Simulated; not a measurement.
**GeH4O3: molecular dynamics**

Purpose: to follow the molecule's vibrations and see whether its bonds hold. The start is relaxed first. Runs: 150 steps of 0.5 fs under a Nosé-Hoover thermostat at 2000 K; 150 steps of 0.5 fs under a Langevin thermostat at 300 K. SMILES of the start: [OH][GeH]([OH])[OH].

Method: RKS PBE/def2-SVP.

**1. Starting point**

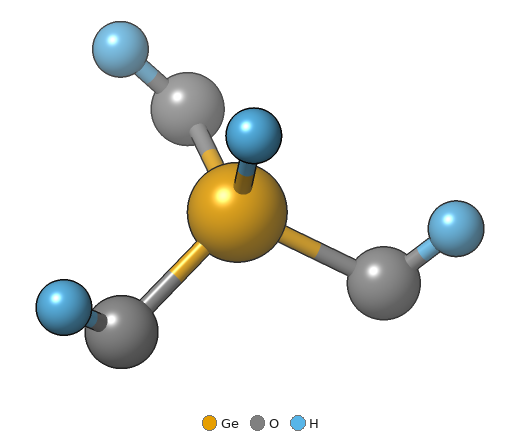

Start, viewed from a chosen angle; germanium amber, oxygen grey, hydrogen blue.

Structure file:

```xyz
8

Ge    0.0000    0.0000    0.0000
O     0.0000    0.0000    1.7700
H    -0.9095   -0.2814    2.1071
O     1.6691    0.0000   -0.5894
H     1.9855   -0.9521   -0.7061
O    -0.8337    1.4443   -0.5894
H    -1.7915    1.2136   -0.8118
H    -0.7300   -1.2648   -0.5162
```

**2. Relaxing the start**

File input.yaml:

```yaml
crystal:
  periodic: [false, false, false]
  atoms:
    - { symbol: Ge, position_ang: [0.0, 0.0, 0.0] }
    - { symbol: O, position_ang: [0.0, 0.0, 1.77] }
    - { symbol: H, position_ang: [-0.9095, -0.2814, 2.1071] }
    - { symbol: O, position_ang: [1.6691, 0.0, -0.5894] }
    - { symbol: H, position_ang: [1.9855, -0.9521, -0.7061] }
    - { symbol: O, position_ang: [-0.8337, 1.4443, -0.5894] }
    - { symbol: H, position_ang: [-1.7915, 1.2136, -0.8118] }
    - { symbol: H, position_ang: [-0.73, -1.2648, -0.5162] }
basis:
  gaussian: { orbitals: def2-SVP }
hamiltonian:
  xc: pbe
relax:
  f_tol: 0.02
  max_steps: 40
```

Started as:

```
$ dft run input.yaml --threads 1 --pin off --max-ram 2048MiB --backend cpu --events-out ev --progress --plain --runs-dir out
```

The program printed:

```text
Warning: RAYON_NUM_THREADS=1 ignored (pool sized by the plan → 1); use --threads N
The last accepted step is kept in <dir> (removed where the run ends without a failure and the disk answers)
Engine: dft, aarch64-unknown-linux-gnu
Functional definition: PBE
  parameter kappa = 0.804
  parameter beta = 0.06672455060314922
  exchange = pbe_x(kappa = kappa, mu = beta*pi^2/3)
  correlation = pbe_c(beta = beta)
1012 factors; their error is unknown
mean field evaluation 1: about -62684.5997 eV, gradient 9.2e1 eV
mean field evaluation 2: about -62615.8437 eV, gradient 2.0e2 eV
mean field evaluation 4: about -62698.8221 eV, gradient 7.8e0 eV
mean field evaluation 8: about -62698.9586 eV, gradient 3.1e-1 eV
mean field evaluation 16: about -62698.9088 eV, gradient 2.1e-4 eV
mean field -62698.90875175 eV, -2304.1423977802 hartree, gradient 5.2e-5 eV, S^2 0.000000; 0 other end points of the search recorded, 0 dependent functions left out
the calculation of the forces begins
reference -62698.90878320 eV, -2304.1423989359 hartree; 30, 30 occupied and 64, 64 virtual orbitals, 1012 factors
relax step   1: F+E_penalty+E_count = -62698.90875175 eV  Δ(F+E_penalty+E_count) = +0.000e0 eV  max|allowed force component| = 1.495e0 eV/Å  Δτ_max = 0.0000 Å  (27 SCF iters, accepted)
these checks for a lower state are left out or cut short: starts, cluster_reference, orbital_swaps, neighbouring_geometries, increment
1012 factors; their error is unknown
mean field -62699.05031270 eV, -2304.1476000492 hartree, gradient 2.5e-5 eV, S^2 0.000000; 0 other end points of the search recorded, 0 dependent functions left out
the calculation of the forces begins
reference -62699.05034403 eV, -2304.1476012004 hartree; 30, 30 occupied and 64, 64 virtual orbitals, 1012 factors
relax step   2: F+E_penalty+E_count = -62699.05031270 eV  Δ(F+E_penalty+E_count) = -1.416e-1 eV  max|allowed force component| = 6.525e-1 eV/Å  Δτ_max = 0.1104 Å  (28 SCF iters, accepted)
these checks for a lower state are left out or cut short: starts, cluster_reference, orbital_swaps, neighbouring_geometries, increment
1012 factors; their error is unknown
mean field evaluation 32: about -62699.0771 eV, gradient 9.5e-6 eV
mean field -62699.07706800 eV, -2304.1485832883 hartree, gradient 9.5e-6 eV, S^2 0.000000; 0 other end points of the search recorded, 0 dependent functions left out
the calculation of the forces begins
reference -62699.07709915 eV, -2304.1485844330 hartree; 30, 30 occupied and 64, 64 virtual orbitals, 1012 factors
relax step   3: F+E_penalty+E_count = -62699.07706800 eV  Δ(F+E_penalty+E_count) = -2.676e-2 eV  max|allowed force component| = 1.409e-1 eV/Å  Δτ_max = 0.0519 Å  (28 SCF iters, accepted)
these checks for a lower state are left out or cut short: starts, cluster_reference, orbital_swaps, neighbouring_geometries, increment
1012 factors; their error is unknown
mean field -62699.11744635 eV, -2304.1500671652 hartree, gradient 7.9e-5 eV, S^2 0.000000; 0 other end points of the search recorded, 0 dependent functions left out
the calculation of the forces begins
reference -62699.11747789 eV, -2304.1500683244 hartree; 30, 30 occupied and 64, 64 virtual orbitals, 1012 factors
relax step   4: F+E_penalty+E_count = -62699.11744635 eV  Δ(F+E_penalty+E_count) = -4.038e-2 eV  max|allowed force component| = 6.383e-1 eV/Å  Δτ_max = 0.1942 Å  (30 SCF iters, accepted)
these checks for a lower state are left out or cut short: starts, cluster_reference, orbital_swaps, neighbouring_geometries, increment
1012 factors; their error is unknown
mean field -62699.15229577 eV, -2304.1513478579 hartree, gradient 7.6e-5 eV, S^2 0.000000; 0 other end points of the search recorded, 0 dependent functions left out
the calculation of the forces begins
reference -62699.15232747 eV, -2304.1513490226 hartree; 30, 30 occupied and 64, 64 virtual orbitals, 1012 factors
relax step   5: F+E_penalty+E_count = -62699.15229577 eV  Δ(F+E_penalty+E_count) = -3.485e-2 eV  max|allowed force component| = 2.119e-1 eV/Å  Δτ_max = 0.1999 Å  (30 SCF iters, accepted)
these checks for a lower state are left out or cut short: starts, cluster_reference, orbital_swaps, neighbouring_geometries, increment
1012 factors; their error is unknown
mean field -62699.18612561 eV, -2304.1525910815 hartree, gradient 6.7e-5 eV, S^2 0.000000; 0 other end points of the search recorded, 0 dependent functions left out
the calculation of the forces begins
reference -62699.18615699 eV, -2304.1525922348 hartree; 30, 30 occupied and 64, 64 virtual orbitals, 1012 factors
relax step   6: F+E_penalty+E_count = -62699.18612561 eV  Δ(F+E_penalty+E_count) = -3.383e-2 eV  max|allowed force component| = 1.076e-1 eV/Å  Δτ_max = 0.1998 Å  (29 SCF iters, accepted)
these checks for a lower state are left out or cut short: starts, cluster_reference, orbital_swaps, neighbouring_geometries, increment
1012 factors; their error is unknown
mean field -62699.18856670 eV, -2304.1526807899 hartree, gradient 1.2e-5 eV, S^2 0.000000; 0 other end points of the search recorded, 0 dependent functions left out
the calculation of the forces begins
reference -62699.18859791 eV, -2304.1526819368 hartree; 30, 30 occupied and 64, 64 virtual orbitals, 1012 factors
relax step   7: F+E_penalty+E_count = -62699.18856670 eV  Δ(F+E_penalty+E_count) = -2.441e-3 eV  max|allowed force component| = 3.433e-1 eV/Å  Δτ_max = 0.1115 Å  (28 SCF iters, accepted)
these checks for a lower state are left out or cut short: starts, cluster_reference, orbital_swaps, neighbouring_geometries, increment
1012 factors; their error is unknown
mean field -62699.11204575 eV, -2304.1498686968 hartree, gradient 6.0e-5 eV, S^2 0.000000; 0 other end points of the search recorded, 0 dependent functions left out
the calculation of the forces begins
reference -62699.11207746 eV, -2304.1498698621 hartree; 30, 30 occupied and 64, 64 virtual orbitals, 1012 factors
relax step   8: F+E_penalty+E_count = -62699.11204575 eV  Δ(F+E_penalty+E_count) = +7.652e-2 eV  max|allowed force component| = 1.978e0 eV/Å  Δτ_max = 0.1956 Å  (30 SCF iters, rejected (line search))
these checks for a lower state are left out or cut short: starts, cluster_reference, orbital_swaps, neighbouring_geometries, increment
1012 factors; their error is unknown
mean field evaluation 64: about -62699.1059 eV, gradient 7.4e0 eV
mean field -62699.21866735 eV, -2304.1537869682 hartree, gradient 2.0e-5 eV, S^2 0.000000; 0 other end points of the search recorded, 0 dependent functions left out
the calculation of the forces begins
reference -62699.21869856 eV, -2304.1537881152 hartree; 30, 30 occupied and 64, 64 virtual orbitals, 1012 factors
relax step   9: F+E_penalty+E_count = -62699.21866735 eV  Δ(F+E_penalty+E_count) = -3.010e-2 eV  max|allowed force component| = 1.145e-1 eV/Å  Δτ_max = 0.0978 Å  (28 SCF iters, accepted)
these checks for a lower state are left out or cut short: starts, cluster_reference, orbital_swaps, neighbouring_geometries, increment
1012 factors; their error is unknown
mean field -62699.23649287 eV, -2304.1544420440 hartree, gradient 1.9e-5 eV, S^2 0.000000; 0 other end points of the search recorded, 0 dependent functions left out
the calculation of the forces begins
reference -62699.23652400 eV, -2304.1544431882 hartree; 30, 30 occupied and 64, 64 virtual orbitals, 1012 factors
relax step  10: F+E_penalty+E_count = -62699.23649287 eV  Δ(F+E_penalty+E_count) = -1.783e-2 eV  max|allowed force component| = 1.115e-1 eV/Å  Δτ_max = 0.1000 Å  (28 SCF iters, accepted)
these checks for a lower state are left out or cut short: starts, cluster_reference, orbital_swaps, neighbouring_geometries, increment
1012 factors; their error is unknown
mean field -62699.25753182 eV, -2304.1552152111 hartree, gradient 1.3e-5 eV, S^2 0.000000; 0 other end points of the search recorded, 0 dependent functions left out
the calculation of the forces begins
reference -62699.25756272 eV, -2304.1552163469 hartree; 30, 30 occupied and 64, 64 virtual orbitals, 1012 factors
relax step  11: F+E_penalty+E_count = -62699.25753182 eV  Δ(F+E_penalty+E_count) = -2.104e-2 eV  max|allowed force component| = 1.126e-1 eV/Å  Δτ_max = 0.1500 Å  (29 SCF iters, accepted)
these checks for a lower state are left out or cut short: starts, cluster_reference, orbital_swaps, neighbouring_geometries, increment
1012 factors; their error is unknown
mean field -62699.25908507 eV, -2304.1552722921 hartree, gradient 6.5e-5 eV, S^2 0.000000; 0 other end points of the search recorded, 0 dependent functions left out
the calculation of the forces begins
reference -62699.25911589 eV, -2304.1552734249 hartree; 30, 30 occupied and 64, 64 virtual orbitals, 1012 factors
relax step  12: F+E_penalty+E_count = -62699.25908507 eV  Δ(F+E_penalty+E_count) = -1.553e-3 eV  max|allowed force component| = 4.011e-1 eV/Å  Δτ_max = 0.1999 Å  (30 SCF iters, accepted)
these checks for a lower state are left out or cut short: starts, cluster_reference, orbital_swaps, neighbouring_geometries, increment
1012 factors; their error is unknown
mean field evaluation 96: about -62699.2718 eV, gradient 5.4e-5 eV
mean field -62699.27180199 eV, -2304.1557396302 hartree, gradient 5.4e-5 eV, S^2 0.000000; 0 other end points of the search recorded, 0 dependent functions left out
the calculation of the forces begins
reference -62699.27183282 eV, -2304.1557407633 hartree; 30, 30 occupied and 64, 64 virtual orbitals, 1012 factors
relax step  13: F+E_penalty+E_count = -62699.27180199 eV  Δ(F+E_penalty+E_count) = -1.272e-2 eV  max|allowed force component| = 4.266e-1 eV/Å  Δτ_max = 0.2000 Å  (29 SCF iters, accepted)
these checks for a lower state are left out or cut short: starts, cluster_reference, orbital_swaps, neighbouring_geometries, increment
1012 factors; their error is unknown
mean field -62699.27634717 eV, -2304.1559066626 hartree, gradient 8.6e-6 eV, S^2 0.000000; 0 other end points of the search recorded, 0 dependent functions left out
the calculation of the forces begins
reference -62699.27637786 eV, -2304.1559077904 hartree; 30, 30 occupied and 64, 64 virtual orbitals, 1012 factors
relax step  14: F+E_penalty+E_count = -62699.27634717 eV  Δ(F+E_penalty+E_count) = -4.545e-3 eV  max|allowed force component| = 1.597e-1 eV/Å  Δτ_max = 0.0753 Å  (28 SCF iters, accepted)
these checks for a lower state are left out or cut short: starts, cluster_reference, orbital_swaps, neighbouring_geometries, increment
1012 factors; their error is unknown
mean field -62699.26570907 eV, -2304.1555157195 hartree, gradient 8.3e-5 eV, S^2 0.000000; 0 other end points of the search recorded, 0 dependent functions left out
the calculation of the forces begins
reference -62699.26573989 eV, -2304.1555168521 hartree; 30, 30 occupied and 64, 64 virtual orbitals, 1012 factors
relax step  15: F+E_penalty+E_count = -62699.26570907 eV  Δ(F+E_penalty+E_count) = +1.064e-2 eV  max|allowed force component| = 6.337e-1 eV/Å  Δτ_max = 0.0478 Å  (26 SCF iters, rejected (line search))
these checks for a lower state are left out or cut short: starts, cluster_reference, orbital_swaps, neighbouring_geometries, increment
1012 factors; their error is unknown
mean field -62699.27789503 eV, -2304.1559635455 hartree, gradient 7.0e-5 eV, S^2 0.000000; 0 other end points of the search recorded, 0 dependent functions left out
the calculation of the forces begins
reference -62699.27792576 eV, -2304.1559646746 hartree; 30, 30 occupied and 64, 64 virtual orbitals, 1012 factors
relax step  16: F+E_penalty+E_count = -62699.27789503 eV  Δ(F+E_penalty+E_count) = -1.548e-3 eV  max|allowed force component| = 7.153e-2 eV/Å  Δτ_max = 0.0239 Å  (25 SCF iters, accepted)
these checks for a lower state are left out or cut short: starts, cluster_reference, orbital_swaps, neighbouring_geometries, increment
1012 factors; their error is unknown
mean field -62699.27836281 eV, -2304.1559807360 hartree, gradient 7.0e-5 eV, S^2 0.000000; 0 other end points of the search recorded, 0 dependent functions left out
the calculation of the forces begins
reference -62699.27839357 eV, -2304.1559818665 hartree; 30, 30 occupied and 64, 64 virtual orbitals, 1012 factors
relax step  17: F+E_penalty+E_count = -62699.27836281 eV  Δ(F+E_penalty+E_count) = -4.678e-4 eV  max|allowed force component| = 3.633e-2 eV/Å  Δτ_max = 0.0156 Å  (26 SCF iters, accepted)
these checks for a lower state are left out or cut short: starts, cluster_reference, orbital_swaps, neighbouring_geometries, increment
1012 factors; their error is unknown
mean field -62699.27857036 eV, -2304.1559883634 hartree, gradient 7.4e-5 eV, S^2 0.000000; 0 other end points of the search recorded, 0 dependent functions left out
the calculation of the forces begins
reference -62699.27860111 eV, -2304.1559894934 hartree; 30, 30 occupied and 64, 64 virtual orbitals, 1012 factors
relax step  18: F+E_penalty+E_count = -62699.27857036 eV  Δ(F+E_penalty+E_count) = -2.076e-4 eV  max|allowed force component| = 1.247e-2 eV/Å  Δτ_max = 0.0206 Å  (25 SCF iters, accepted)
1012 factors; their error is unknown
mean field evaluation 128: about -62698.9366 eV, gradient 1.1e1 eV
mean field -62699.27857036 eV, -2304.1559883634 hartree, gradient 7.4e-5 eV, S^2 0.000000; 1 other end points of the search recorded, 0 dependent functions left out
the calculation of the forces begins
reference -62699.27860111 eV, -2304.1559894934 hartree; 30, 30 occupied and 64, 64 virtual orbitals, 1012 factors
Total energy: -62699.27860111 eV, -2304.1559894934 hartree
Atom 0 at    -0.274289    -0.397313    -0.051902 Å, force    -0.002314     0.000738     0.001063 eV/Å
Atom 1 at    -0.107108    -0.594381     1.713978 Å, force    -0.003678     0.001827     0.012474 eV/Å
Atom 2 at    -0.405867     0.229032     2.146332 Å, force     0.001447     0.000808     0.003175 eV/Å
Atom 3 at     1.325227    -0.398415    -0.852978 Å, force     0.009421     0.004988    -0.010205 eV/Å
Atom 4 at     1.970369     0.106019    -0.321517 Å, force    -0.000859    -0.002809    -0.000285 eV/Å
Atom 5 at    -1.071674     1.207566    -0.184397 Å, force    -0.002307     0.009856    -0.005716 eV/Å
Atom 6 at    -0.997854     1.568376    -1.087748 Å, force     0.001944    -0.007587     0.007207 eV/Å
Atom 7 at    -1.048905    -1.561284    -0.697569 Å, force    -0.003654    -0.007821    -0.007713 eV/Å
Dipole moment:    -0.000144     0.333903    -0.098271 e Å
```

Wall time 42 s (1 thread of Arm Neoverse V2, shared host); peak memory 0.12 GiB.

Step by step:

```
step  energy from step 1 (eV)  largest force component (eV/Å)
   1                   0.0000                          1.4946
   2                  -0.1416                          0.6525
   3                  -0.1683                          0.1409
   4                  -0.2087                          0.6383
   5                  -0.2435                          0.2119
   6                  -0.2774                          0.1076
   7                  -0.2798                          0.3433
  8x                  -0.2033                          1.9783
   9                  -0.3099                          0.1145
  10                  -0.3277                          0.1115
  11                  -0.3488                          0.1126
  12                  -0.3503                          0.4011
  13                  -0.3630                          0.4266
  14                  -0.3676                          0.1597
 15x                  -0.3570                          0.6337
  16                  -0.3691                          0.0715
  17                  -0.3696                          0.0363
  18                  -0.3698                          0.0125
```

Step 1 is the start. 2 steps were tried and not accepted (marked x).

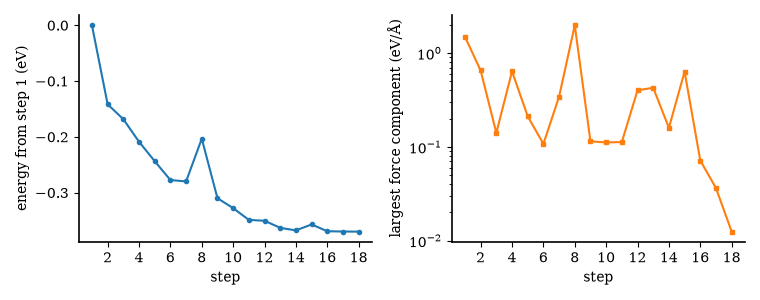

Energy and largest force along the relaxation.

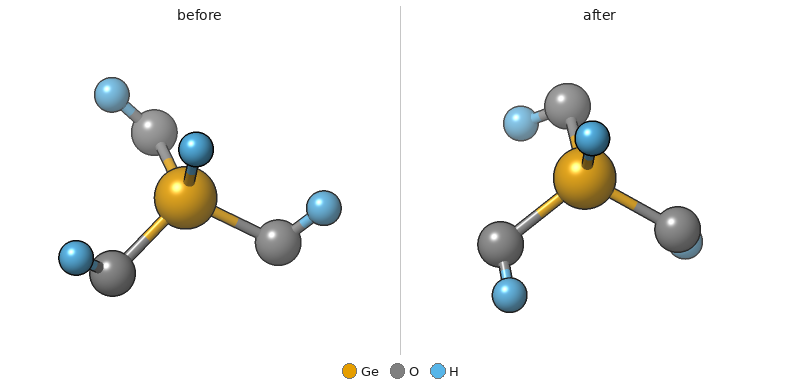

The structure before (left) and after (right), drawn at the same scale.

After: Bond lengths: Ge1–O2 1.785 Å, O2–H3 0.977 Å, Ge1–O4 1.789 Å, O4–H5 0.976 Å, Ge1–O6 1.797 Å, O6–H7 0.976 Å, Ge1–H8 1.540 Å. Angles: Ge1–O2–H3 108.4°, O2–Ge1–O4 111.1°, O2–Ge1–O6 102.3°, O2–Ge1–H8 112.2°, O4–Ge1–O6 111.4°, O4–Ge1–H8 105.2°, O6–Ge1–H8 114.9°, Ge1–O4–H5 110.3°, Ge1–O6–H7 111.4°.

**3. Run 1**

150 steps of 0.5 fs under a Nosé-Hoover thermostat at 2000 K, from the relaxed start.

File input.yaml:

```yaml
crystal:
  periodic: [false, false, false]
  atoms:
    - { symbol: Ge, position_ang: [-0.274289, -0.397313, -0.051902] }
    - { symbol: O, position_ang: [-0.107108, -0.594381, 1.713978] }
    - { symbol: H, position_ang: [-0.405867, 0.229032, 2.146332] }
    - { symbol: O, position_ang: [1.325227, -0.398415, -0.852978] }
    - { symbol: H, position_ang: [1.970369, 0.106019, -0.321517] }
    - { symbol: O, position_ang: [-1.071674, 1.207566, -0.184397] }
    - { symbol: H, position_ang: [-0.997854, 1.568376, -1.087748] }
    - { symbol: H, position_ang: [-1.048905, -1.561284, -0.697569] }
basis:
  gaussian: { orbitals: def2-SVP }
hamiltonian:
  xc: pbe
md:
  timestep: 0.5
  n_steps: 150
  ensemble: nvt_nose_hoover
  temperature: 2000.0
  initial_velocities: maxwell_boltzmann
  seed: 554482
```

Started as:

```
$ dft run input.yaml --threads 1 --pin off --max-ram 2048MiB --backend cpu --events-out ev --progress --plain --runs-dir out
```

The program printed, cut to the lines that bear on the results:

```text
Warning: RAYON_NUM_THREADS=1 ignored (pool sized by the plan → 1); use --threads N
[...]
[... 1 set-up line as earlier in the session ...]
[...]
1012 factors; their error is unknown
[...]
mean field -62699.27857267 eV, -2304.1559884483 hartree, gradient 3.7e-5 eV, S^2 0.000000; 0 other end points of the search recorded, 0 dependent functions left out
[...]
reference -62699.27860347 eV, -2304.1559895802 hartree; 30, 30 occupied and 64, 64 virtual orbitals, 1012 factors
md step     0: t =     0.00 fs  T =  2000.0 K  F+E_penalty+E_count = -62699.27857267 eV  E_kin = 1.551120 eV  conserved = -62697.72745269 eV  (26 SCF iters)
[...]
md step    19: t =     9.50 fs  T =   794.6 K  F+E_penalty+E_count = -62698.33956001 eV  E_kin = 0.616241 eV  conserved = -62697.72501544 eV  (27 SCF iters)
[...]
md step    38: t =    19.00 fs  T =   892.2 K  F+E_penalty+E_count = -62698.40281871 eV  E_kin = 0.691990 eV  conserved = -62697.71932616 eV  (26 SCF iters)
[...]
md step    57: t =    28.50 fs  T =  1136.3 K  F+E_penalty+E_count = -62698.57144173 eV  E_kin = 0.881264 eV  conserved = -62697.71960596 eV  (26 SCF iters)
[...]
md step    74: t =    37.00 fs  T =   426.1 K  F+E_penalty+E_count = -62698.00612572 eV  E_kin = 0.330495 eV  conserved = -62697.72115274 eV  (29 SCF iters)
md step    75: t =    37.50 fs  T =   355.8 K  F+E_penalty+E_count = -62697.94813285 eV  E_kin = 0.275926 eV  conserved = -62697.71831620 eV  (29 SCF iters)
```

**4. More of the same log: dynamics from the start**

The log, continued, cut to the lines that bear on the results:

```text
md step    76: t =    38.00 fs  T =   364.4 K  F+E_penalty+E_count = -62697.95406495 eV  E_kin = 0.282617 eV  conserved = -62697.71811032 eV  (29 SCF iters)
[...]
md step    94: t =    47.00 fs  T =  1350.6 K  F+E_penalty+E_count = -62698.68685845 eV  E_kin = 1.047439 eV  conserved = -62697.71813878 eV  (26 SCF iters)
[...]
md step   112: t =    56.00 fs  T =   686.4 K  F+E_penalty+E_count = -62698.12299798 eV  E_kin = 0.532341 eV  conserved = -62697.71657249 eV  (27 SCF iters)
[...]
md step   130: t =    65.00 fs  T =   959.6 K  F+E_penalty+E_count = -62698.30144683 eV  E_kin = 0.744192 eV  conserved = -62697.71908629 eV  (27 SCF iters)
[...]
md step   148: t =    74.00 fs  T =  1420.3 K  F+E_penalty+E_count = -62698.58643151 eV  E_kin = 1.101554 eV  conserved = -62697.71921481 eV  (26 SCF iters)
[...]
md step   150: t =    75.00 fs  T =  1423.2 K  F+E_penalty+E_count = -62698.58296992 eV  E_kin = 1.103742 eV  conserved = -62697.72224428 eV  (28 SCF iters)
Total energy: -62698.58300251 eV, -2304.1304267164 hartree
Atom 0 at    -0.312958    -0.418339    -0.067187 Å, force     0.737016     1.462043    -0.328326 eV/Å
Atom 1 at     0.044569    -0.581416     1.763272 Å, force    -0.345864    -0.340886    -1.777412 eV/Å
Atom 2 at    -0.801903    -0.421883     2.201723 Å, force    -0.447518     0.120257     0.511474 eV/Å
Atom 3 at     1.355610    -0.402008    -0.736274 Å, force     1.254801     1.834123     0.905720 eV/Å
Atom 4 at     1.980413     0.343490    -0.340839 Å, force    -1.898635    -1.982846    -0.847986 eV/Å
Atom 5 at    -0.993538     1.324651    -0.312884 Å, force    -1.205419    -1.379038     0.559910 eV/Å
Atom 6 at    -1.997746     1.350471    -0.155246 Å, force     1.651130    -0.125015    -0.284205 eV/Å
Atom 7 at    -1.006604    -1.422049    -1.160155 Å, force     0.254488     0.411362     1.260824 eV/Å
Dipole moment:    -0.575925    -0.000537     0.219077 e Å
```

It took 5.4 min on 1 thread of Arm Neoverse V2, shared host; peak memory 0.12 GiB.

(Part 1 of 2 ends here.)
